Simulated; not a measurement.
## Electronic structure of LiV4O10 in real space

Input

```
crystal:
  lattice:
    - [3.589338, 0.0, 0.0]
    - [0.0, 11.255764, 0.0]
    - [0.0, 0.0, 4.620418]
  atoms:
    - { symbol: Li, position: [0.5135764202, -0.001630515, 0.2509846236] }
    - { symbol: V, position: [0.4910320347, 0.6548515719, 0.3651842956], spin: 1.0 }
    - { symbol: V, position: [0.0145832889, 0.8454261544, 0.621943495] }
    - { symbol: V, position: [0.4979157407, 0.3513519579, 0.3667516732] }
    - { symbol: V, position: [-0.0026947911, 0.1515213795, 0.6272334732] }
    - { symbol: O, position: [0.4908070129, 0.6370254269, 0.0287061364] }
    - { symbol: O, position: [0.0003528262, 0.001553378, 0.4776107688] }
    - { symbol: O, position: [0.0095677006, 0.8649180107, 0.9688566551] }
    - { symbol: O, position: [0.5075294326, 0.4981776594, 0.5144450837] }
    - { symbol: O, position: [-0.0078212425, 0.1367709976, 0.9690375551] }
    - { symbol: O, position: [0.4942190391, 0.3614575324, 0.0299442433] }
    - { symbol: O, position: [0.4929356975, 0.822300927, 0.4839877698] }
    - { symbol: O, position: [0.4906614227, 0.1765347884, 0.4948469612] }
    - { symbol: O, position: [0.0062020698, 0.6753987005, 0.510166697] }
    - { symbol: O, position: [-0.0062448142, 0.3286009011, 0.5162598906] }
  symmetry: { detect: false }
magnetization:
  spin_polarized: true
scf:
  occupations: { method: gaussian, width: 0.02 }
output:
  forces: true
  stress: true
  eigenvalues: true
  populations: true
  write_density: true
  write_potential: true
  elf: true
  volumetric_format: npy
kpoints:
  mp_grid: { grid: [8, 4, 6] }
hamiltonian:
  xc: pbesol
  dispersion: d3bj
relax:
  f_tol: 0.01
  adjacent_minimum: "off"
  cell: { stress_tol: 0.05 }
```

Launched as:

```sh
dft run input.yaml --threads 4 --pin off --max-ram 12288MiB --backend cpu --events-out ev --progress --plain --runs-dir out
```

Below, planes, directions and counts refer to the conventional cell (a = 4.32 Å, b = 3.55 Å, c = 11.30 Å, α = 90.00°, β = 90.12°, γ = 90.00°).

The fields are those of the relaxed geometry.

Space group Pm; a generated structure, not necessarily the stable one; spin-polarised.

Theory: DFT PBEsol+D3(BJ), scalar-relativistic, plane waves, PAW.

The density is the valence pseudo-density of a PAW calculation; it isn't the true density close to the nuclei.

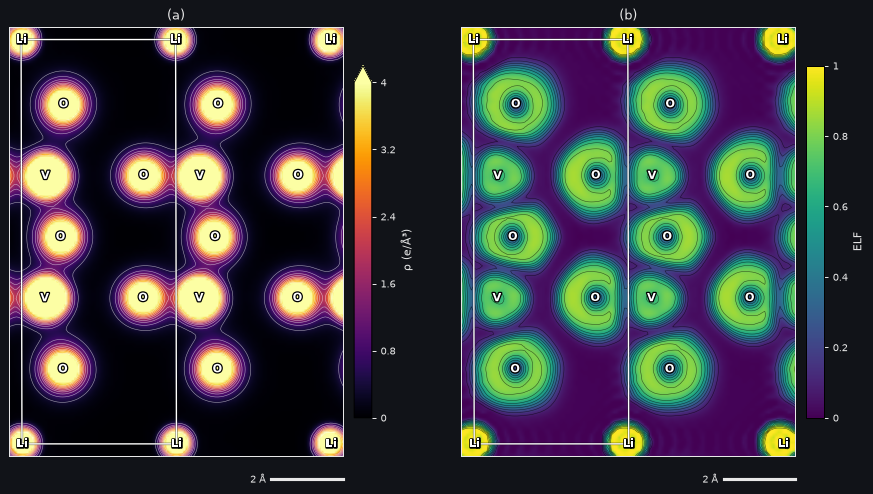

Figure 1. (a) valence charge density (pseudo); (b) electron localisation function on the (010) plane of the conventional cell.

Read the bonding off the picture.

The plane passes through Li, V and O nuclei. V–O (1.58 Å): ρ at the midpoint is about 2 e/Å³; the ELF peaks at about 0.75 in the valence shell of O, 0.5 Å from its nucleus, and is about 0.35 at the midpoint. V–O (1.75 Å): the density is about 1.2 e/Å³ at the midpoint; the ELF peaks at about 0.80 in the valence shell of O, 0.5 Å from its nucleus, and is about 0.25 at the midpoint (no localised pair shows between them). Li–O (2.16 Å): ρ at the midpoint is about 0.22 e/Å³; the ELF peaks at about 0.85 in the valence shell of O, 0.6 Å from its nucleus, and is about 0.45 at the midpoint. Li–O (2.37 Å): the density is about 0.14 e/Å³ at the midpoint; the ELF peaks at about 0.85 in the valence shell of O, 0.6 Å from its nucleus, and is about 0.30 at the midpoint. Between the atoms the lowest density in this plane is 0.007 e/Å³. The features right at Li and V lie inside the PAW spheres, where the map follows smoothed inner orbitals and isn't to be read closely.

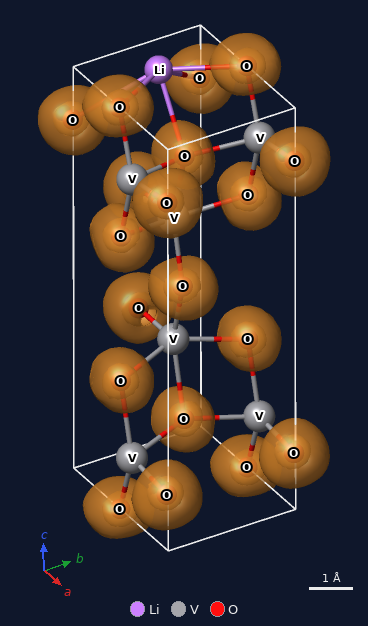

Figure 2. Isosurface of the electron localisation function at 0.75 (orange), seen at an oblique angle. Core shells and regions of very low density are left out. Sticks mark near contacts.

Describe the localisation domains.

The surface consists of ten regions wrapped around O (the valence shell of each), counted in one cell of 15 atoms. Regions shared between cells count once. Along the contacts the grid gives the following. Li–O (2.10 Å): the ELF peaks at about 0.85 in the valence shell of O, 0.6 Å from its nucleus, and is about 0.50 at the midpoint.

Does the calculation give a band gap?

It is gapless in this calculation (a metal or semimetal); semilocal functionals without U, or without the true magnetic order, often close the gap of such compounds.

Cost: the PBEsol+D3(BJ) cell relaxation behind this (15 atoms in its input) needed 91 min on 4 threads of Arm Neoverse V1, with a peak memory of 2.3 GiB. The host was shared with other jobs. The program was a development build.
